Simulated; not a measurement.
# What GeF2 (model cell, started as rutile) distorts into, part 3 of 3

Wanted: the energy along a soft mode of GeF2 (model cell, started as rutile) and the structure at the end.

DFT PBE, scalar-relativistic, plane waves, PAW.

So far. Step 4 (The mode frozen in, largest atomic shift 0.22 Å): The run ends at a pressure of 1.44 GPa, with forces up to 0.46 eV/Å. Step 5 (Energy along the mode, all amplitudes (two of the runs …): The lowest of the steps tried is at 0.22 Å, 26.5 meV/atom below the parent; the bottom of the well need not coincide with a step.

The structure was built from a prototype and need not be the compound's stable phase.

### 6. Relaxation from the frozen mode (continued)

The steps of the relaxation (22 of 71):

| step | energy less that of the first step (eV) | largest force component (eV/Å) | pressure (GPa) | volume (Å³) |
| --- | --- | --- | --- | --- |
| 1 | 0.0000 | 0.4641 | 1.44 | 194.81 |
| 4 | -0.5968 | 0.6686 | -0.14 | 210.80 |
| 8 | -0.7533 | 0.0324 | 0.03 | 213.69 |
| 11 | -0.7512 | 0.0088 | -0.05 | 215.34 |
| 14 | -0.7513 | 0.0045 | 0.01 | 215.36 |
| 18 | -0.9316 | 0.0483 | 0.59 | 222.66 |
| 21 | -0.9016 | 0.0142 | -0.03 | 233.75 |
| 24 | -0.8997 | 0.0009 | 0.00 | 234.12 |
| 28 | -0.9952 | 0.0396 | 0.10 | 238.53 |
| 31 | -0.9935 | 0.0017 | 0.00 | 239.41 |
| 34 | -1.0174 | 0.0162 | 0.07 | 240.22 |
| 38 | -1.0147 | 0.0038 | -0.01 | 241.35 |
| 41 | -1.0241 | 0.0339 | 0.10 | 242.09 |
| 44 | -1.0231 | 0.0027 | 0.00 | 242.56 |
| 48 | -1.0267 | 0.0332 | -0.06 | 243.82 |
| 51 | -1.0276 | 0.0010 | 0.00 | 243.56 |
| 54 | -1.0300 | 0.0022 | -0.01 | 244.67 |
| 58 | -1.0326 | 0.0010 | 0.00 | 245.14 |
| 61 | -1.0335 | 0.0067 | 0.00 | 245.73 |
| 64 | -1.0343 | 0.0020 | -0.01 | 246.19 |
| 68 | -1.0349 | 0.0013 | 0.00 | 247.01 |
| 71* | -1.0365 | 0.0018 | 0.01 | 247.35 |

Relaxation steps marked * repeat the geometry before them on a plane-wave basis chosen anew for their cell, so energy and pressure can jump there. Other such steps can lie between the rows shown. Relaxation steps 7, 27, 38, 42, 47, 61 were tried and not accepted.

The run keeps the 4 symmetry operations that it works with, so distortions that break them were not tested.

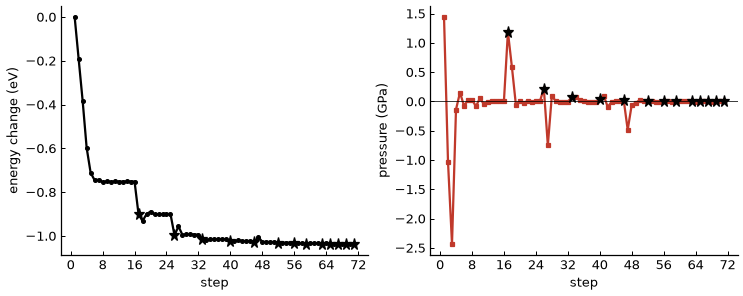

Energy and pressure along the relaxation. Stars mark steps on a basis chosen anew.

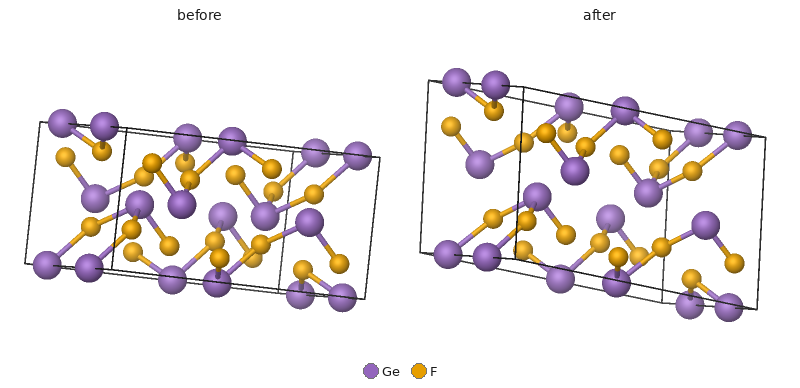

The structure before and after the relaxation, drawn at the same scale.

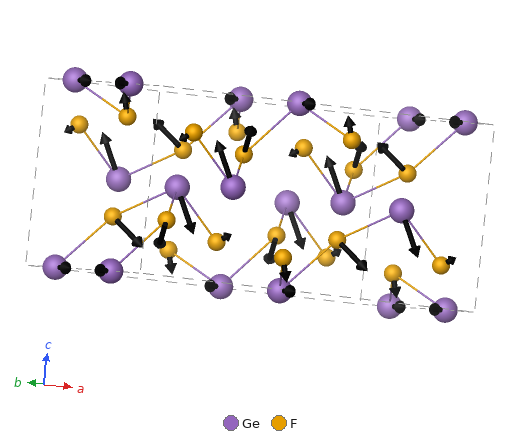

Displacements in the relaxation, exaggerated, measured against the changing cell; the longest in the cell stands for 0.57 Å. Some periodic images of atoms are drawn too.

| cell as run | before | after | change |
| --- | --- | --- | --- |
| a (Å) | 5.239 | 6.330 | +20.8 % |
| b (Å) | 6.328 | 6.393 | +1.0 % |
| c (Å) | 6.328 | 6.393 | +1.0 % |
| α (°) | 68.23 | 75.06 | +10.0 % |
| β (°) | 90.00 | 96.51 | +7.2 % |
| γ (°) | 90.00 | 96.51 | +7.2 % |
| volume (Å³/atom) | 16.23 | 20.61 | +27.0 % |

The atoms that moved most (Å, as changes of fractional coordinates times the final cell):

| atom | dx | dy | dz | length |
| --- | --- | --- | --- | --- |
| F6 | -0.302 | 0.166 | 0.458 | 0.573 |
| F8 | 0.302 | -0.166 | -0.458 | 0.573 |
| F5 | -0.302 | 0.166 | -0.458 | 0.573 |
| F7 | 0.302 | -0.166 | 0.458 | 0.573 |
| Ge3 | 0.442 | -0.232 | 0.000 | 0.499 |
| Ge4 | -0.442 | 0.232 | 0.000 | 0.499 |
| Ge2 | 0.000 | 0.000 | 0.288 | 0.288 |
| Ge1 | 0.000 | 0.000 | -0.288 | 0.288 |

The relaxed structure:

```xyz
12
Lattice="-6.3167 0.4036 0.0000 0.4036 -5.0534 -3.8942 0.4036 -5.0534 3.8942" Properties=species:S:1:pos:R:3 pbc="T T T"
Ge    0.4036   -5.0534   -0.3478
Ge    0.0000    0.0000    0.3478
Ge   -2.0461   -7.6420   -1.9471
Ge   -3.4634   -2.0613   -1.9471
F    -4.4233   -3.0746   -0.5756
F    -4.0196   -8.1280    0.5756
F    -1.4898   -1.5752    0.5756
F    -1.0862   -6.6287   -0.5756
F    -1.1843   -3.9308    1.9471
F    -0.5165   -4.2078   -1.9471
F    -4.9930   -5.4955   -1.9471
F    -4.3252   -5.7724    1.9471
```

Numbers from this step:

```
pressure          : 0.008831 GPa
gap on the k-mesh : 3.539 eV
volume per atom   : 20.61 Å³
```

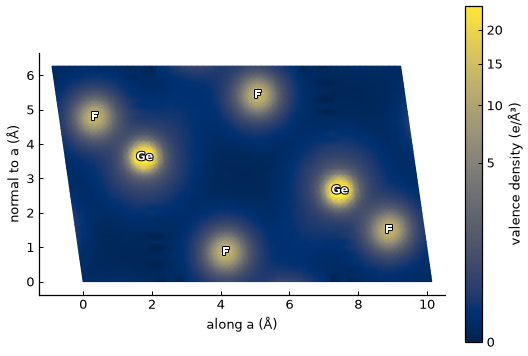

Valence density in the ac plane of the conventional cell at fractional y = 0.000, with atoms of Ge and F within 0.2 Å of it. It is the smooth field of the valence electrons, not physical close to the nuclei. The colour scale is stretched toward low values.

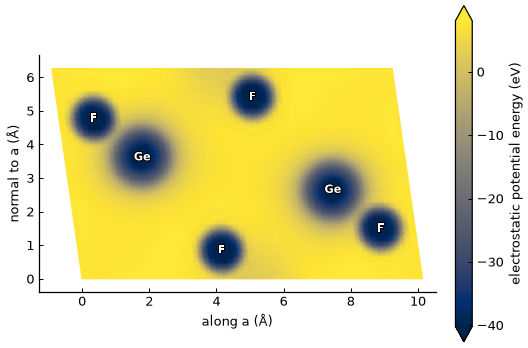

Electrostatic potential energy in the ac plane of the conventional cell at fractional y = 0.000, with atoms of Ge and F within 0.2 Å of it. With pseudopotentials it is smooth inside the atoms' cores, unlike the true potential.

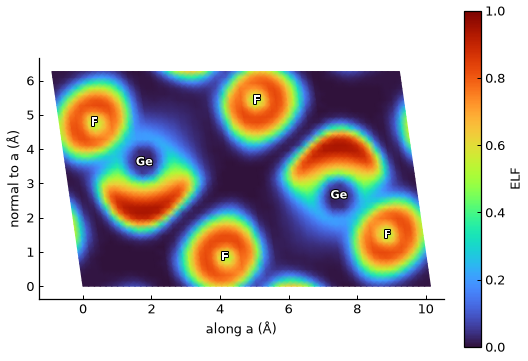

ELF in the ac plane of the conventional cell at fractional y = 0.000, with atoms of Ge and F within 0.2 Å of it. It is the smooth field of the valence electrons, not physical close to the nuclei.

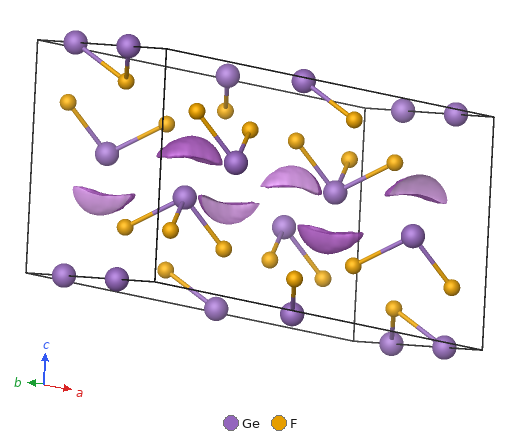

Surface of ELF = 0.85. Bonds to atoms that aren't drawn are left out.

The distorted start has space group C2/m; the relaxation ends in C2/m.

### 7. Summary of results

| Quantity | Value |
| --- | --- |
| unstable mode of the parent | q = (0, -0.5, -0.5), 216i cm⁻¹ |
| depth at the lowest point sampled | 26.5 meV/atom |
| largest atomic shift at that point | 0.22 Å |
| space group reached (within 0.01 Å) | C2/m |
| energy gained over the parent (first relaxation, on the mesh of the frozen mode) | 113 meV/atom |
| volume per atom, phase reached | 20.6 Å³ |
| gap on the k-mesh, phase reached | 3.54 eV |

What this shows: Along this mode the structure falls into C2/m, 113 meV/atom below the parent. At the parent's cell the well is 26.53 meV/atom deep on the steps tried, with its lowest point at a shift of 0.22 Å. Relaxing atoms and cell changes the gain by +86.38 meV/atom against the lowest step (energies at zero smearing). Most of the total comes from this relaxation. The modes of the phase reached were not computed on this path. Of the 4 patterns followed to their end from this parent, this one ends 37.4 meV/atom above the lowest, P-42_1m. Each path keeps the symmetry of its pattern, so a lower phase may lie along a pattern not tried. The program warns that the interpolation holds no quadrupole term, so branches close to Γ can be off in this crystal. The volume moved by more than a tenth on the k mesh of the start, so the energy gain is rough. The starting cell was built on a prototype and not taken from a measurement, so the phase need not exist.

Measured cost of this study's runs, whether or not they are used above (PBE, GeF2, cutoff 420 eV), all on 8 threads of Arm Neoverse V2, shared host:

| run | atoms | k-mesh | q-mesh | runs | wall time |
| --- | --- | --- | --- | --- | --- |
| DFPT phonons | 6 | 4×4×8 | 2×2×4 | 1 | 1.9 min |
| SCF | 12 | 4×4×4 | – | 2 | 1.9 to 2.3 s each |
| cell relaxation | 12 | 4×4×4 | – | 1 | 4.6 min |

[Logs are printed without paths, hosts, clocks, repeated set-up lines and the standing remarks that a program may print on its own settings, such as how far it seeks lower states.]

[Hosts, paths, dates, database ids (printed as entryN), source tags and the programs' standing remarks are cut or masked in the printed files.]
